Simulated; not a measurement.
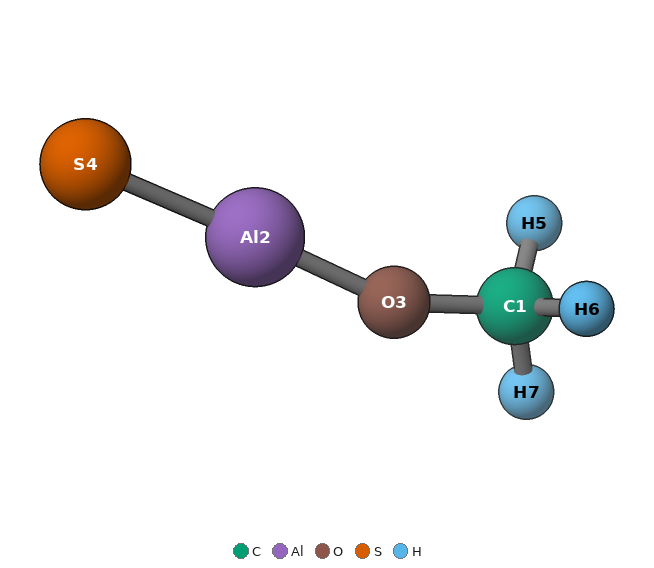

Atoms carry their numbers in the input. Computed geometry: PBE-D4/def2-SVP optimisation. No frequency run is at hand to confirm it as a minimum.

Estimate the angles O3–C1–H5, O3–C1–H6, O3–C1–H7, H5–C1–H6, H5–C1–H7, H6–C1–H7, O3–Al2–S4, C1–O3–Al2.

```
    angle  degrees
 O3–C1–H5    112.1
 O3–C1–H6    110.5
 O3–C1–H7    110.2
 H5–C1–H6    108.1
 H5–C1–H7    108.0
 H6–C1–H7    107.9
O3–Al2–S4    177.9
C1–O3–Al2    155.2
```

Time and hardware: the run behind this (7 atoms in its input) needed 20 s of wall time on 2 threads of Arm Neoverse V2. The host was shared, so the time is rough. The program was a development build.
